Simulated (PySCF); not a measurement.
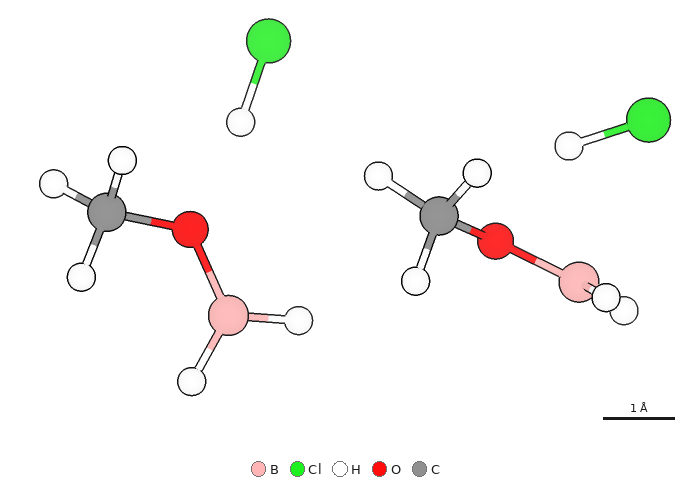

Two geometries of CH₆BClO (started from a transition state, displaced along its imaginary mode), drawn at one scale. One is the start of a relaxation, the other its converged end. Style: ball-and-stick. Shown at a tilt.

The calculation used RKS PBE0-D4/def2-TZVP, density fitting (PySCF). 

**Which of the two is the end point?**

The left one is the relaxed one. After 46 geometry steps the energy has fallen by 0.676 eV. The atom that moves furthest after the best rigid fit is an H atom (1.62 Å). Largest moves by element: H 1.62 Å, Cl 1.40 Å, O 0.76 Å, B 0.49 Å, C 0.22 Å. Some distances before and after: B–Cl 2.522 → 4.081 Å, Cl–H 1.214 → 1.299 Å, B–H 1.232 → 1.194 Å, C–H 1.101 → 1.090 Å. Bond angles that change, for instance: B–O–C 117.9° → 123.0°, O–C–H 112.8° → 108.6°, O–C–H 107.0° → 110.5°. Groups turn about C–O by about 70°. The run took 7.9 min on 4 threads of Arm Neoverse V1, with other jobs on the host.
